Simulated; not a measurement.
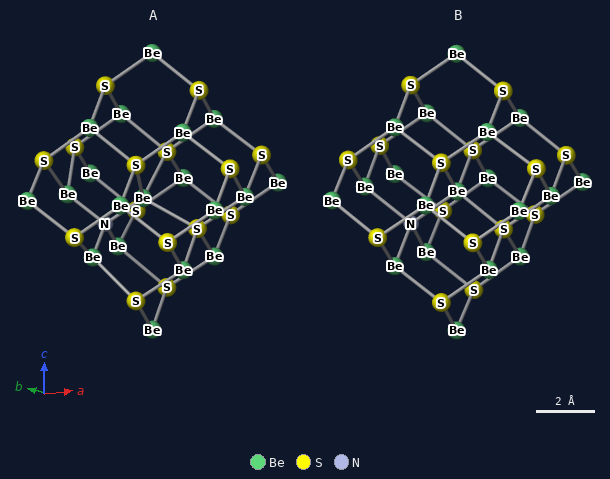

Two geometries of a defect cell of composition Be32S31N (cell charge −1), drawn at one scale. One is the start of a relaxation, the other its converged end. A ball-and-stick model of the atoms within 5.0 Å of the atom that moves most (axes of the cell of the calculation (origin shifted)), seen slightly off an axis.

All numbers below come from DFT, PBEsol, PAW, plane waves. Set-up: plane-wave cutoff 420 eV; k-point mesh 1 × 1 × 1; mesh shifted by (0.25, 0.25, 0.25); no spin polarisation; atoms relaxed in a fixed cell; force threshold 0.03 eV/Å; at most 80 steps.

Which one is relaxed?

Answer. Structure A is the relaxed one. After 5 geometry steps the energy has fallen by 3.478 eV per cell of the calculation. Largest force component: 2.2 eV/Å at the start, 0.0054 eV/Å at the end. A Be atom moves most: 0.42 Å along [−1 1 −1]. By element the largest moves are Be 0.42 Å, S 0.12 Å, N 0.04 Å. The cell stays as it was. Near-neighbour distances that change, for instance: Be–N 2.109 → 1.682 Å, Be–N 2.085 → 1.682 Å, Be–N 2.061 → 1.682 Å, Be–S 2.061 → 2.215 Å. Bond angles that change, for instance: S–Be–S 110.9° → 99.0°, Be–S–Be 108.0° → 119.5°, S–Be–N 107.9° → 118.9°.

Limits of the set-up: the cell is charged, on a uniform background, and energies carry no finite-size correction.

Time and hardware: the PBEsol relaxation behind this (64 atoms in its input) took 4.3 s of wall time on one NVIDIA GB200 GPU, with 8 threads of Arm Neoverse V2. Command: `dft run in.yaml --threads 8 --pin off --max-ram 118750MiB --runs-dir r --events-out ev --progress --plain --backend cuda --devices 0, --max-vram 170GiB`. The host was shared with other jobs. The program was a development build.
